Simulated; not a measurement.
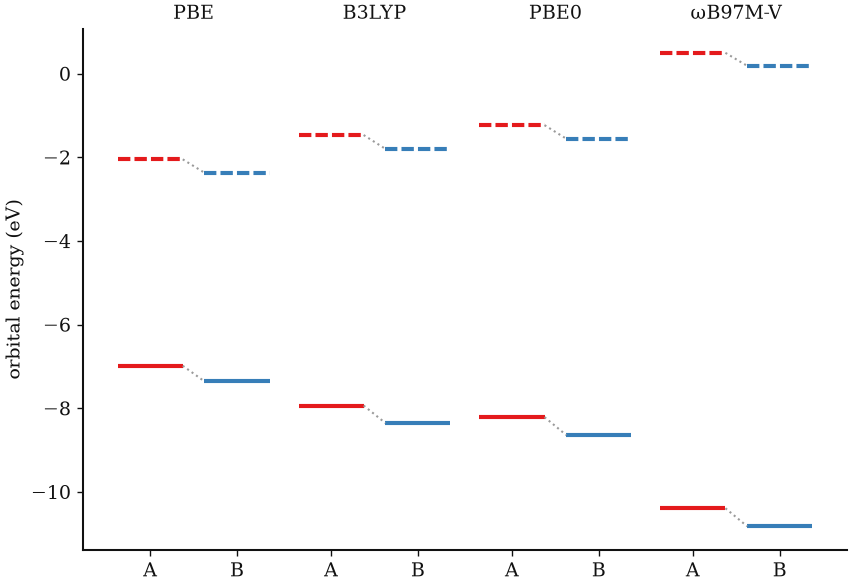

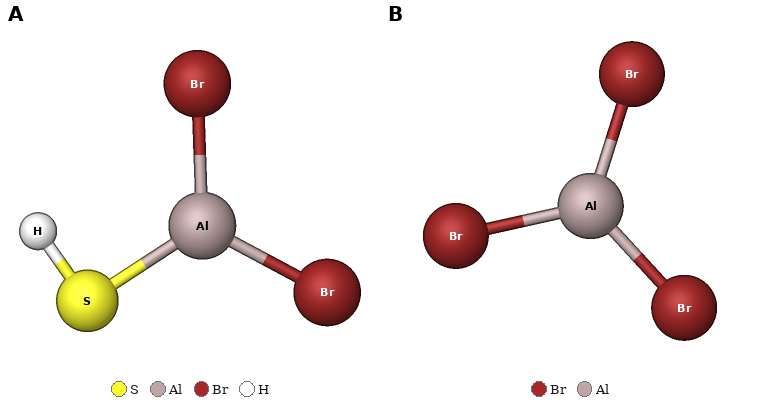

One change: A, AlHSBr₂ (SMILES [SH][Al]([Br])[Br]), becomes B, AlBr₃ (SMILES [Br][Al]([Br])[Br]). SH on Al is replaced by Br. HOMO (solid) and LUMO (dashed) computed in def2-TZVPP at PBE0-D4/def2-TZVP geometries, both minima by their frequencies, gas phase. Empty levels above zero depend strongly on the basis.

Question: What does the change do to HOMO and LUMO?

Answer: PBE: the HOMO falls by 0.37 eV, the LUMO falls by 0.32 eV, and the separation goes from 4.94 to 4.99 eV. B3LYP: the HOMO falls by 0.42 eV, the LUMO falls by 0.33 eV, and the separation goes from 6.47 to 6.56 eV. PBE0: the HOMO falls by 0.43 eV, the LUMO falls by 0.32 eV, and the separation goes from 6.98 to 7.09 eV. ωB97M-V: the HOMO falls by 0.43 eV, the LUMO falls by 0.31 eV, and the separation goes from 10.89 to 11.01 eV.

Question: Do the functionals agree on the effect?

Answer: They agree on the direction for both levels; the HOMO shift lies between −0.43 and −0.37 eV and the LUMO shift between −0.33 and −0.31 eV, while the separations themselves differ by up to 6.0 eV between functionals.
